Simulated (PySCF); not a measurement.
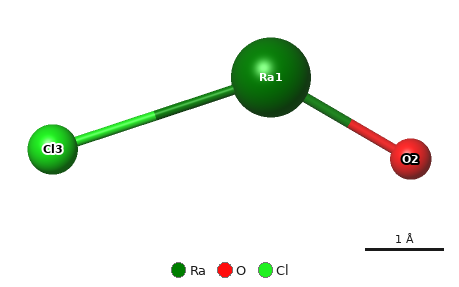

RaOCl (charge −1), before the relaxation. Style: ball-and-stick. Shown face on.

Level of theory: PySCF 2.14.0, RKS PBE0, Ra CRENBL with ECP78, O def2-SVP, Cl def2-SVP; non-relativistic Hamiltonian with scalar-relativistic core potentials; density fitting.

Input file:
```
mol = gto.M(atom='''
Ra     0.23148     0.00000    -0.20240
O      2.14298     0.00000     0.65310
Cl    -2.47642     0.00000     1.00950''',
    basis={'Ra': 'CRENBL', 'O': 'def2-SVP', 'Cl': 'def2-SVP'},
    ecp={'Ra': 'CRENBL'},
    charge=-1, spin=0)
mf = dft.RKS(mol, xc='PBE0')
mf.grids.atom_grid = (50, 194)  # f atoms: at least (60, 302), unpruned
mf = mf.density_fit()  # Ra AutoAux, O def2-universal-JKFIT, Cl def2-universal-JKFIT
mf.conv_tol = 1e-08; mf.max_cycle = 55
mf.kernel(dm0)
# quasi-Newton relaxation in Cartesian coordinates to a largest gradient under 0.00045 Eh/bohr, steps kept in the point group
```

Command:
```bash
OMP_NUM_THREADS=2 python run.py
```

Where does the relaxation end?

After 7 geometry steps the energy has fallen by 3.46 kcal/mol. The largest force component goes from 1.8 to 0.015 eV/Å. The largest move after the best rigid fit is that of Ra1, 0.23 Å. By element the largest moves are Ra 0.23 Å, O 0.18 Å, Cl 0.14 Å. Near-neighbour distances that change, for instance: Ra1–O2 2.094 → 2.188 Å, Ra1–Cl3 2.967 → 3.003 Å. Among the angles between lasting bonds that change: O2–Ra1–Cl3 131.8° → 115.6°. Cost: 10 s on 2 threads of Arm Neoverse V1 (shared host), peak memory 0.41 GiB.

Final geometry:

```xyz
3

Ra    0.2244    0.0000   -0.4281
O     2.0385    0.0000    0.7953
Cl   -2.3649    0.0000    1.0930
```

The end point in the same view:

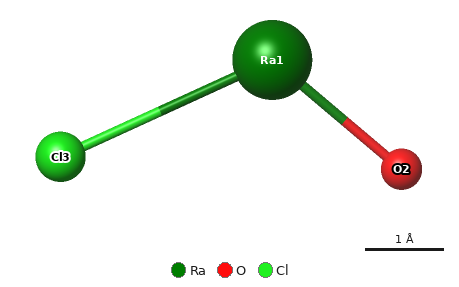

Limits of the set-up: the basis has no diffuse functions, which an anion needs.
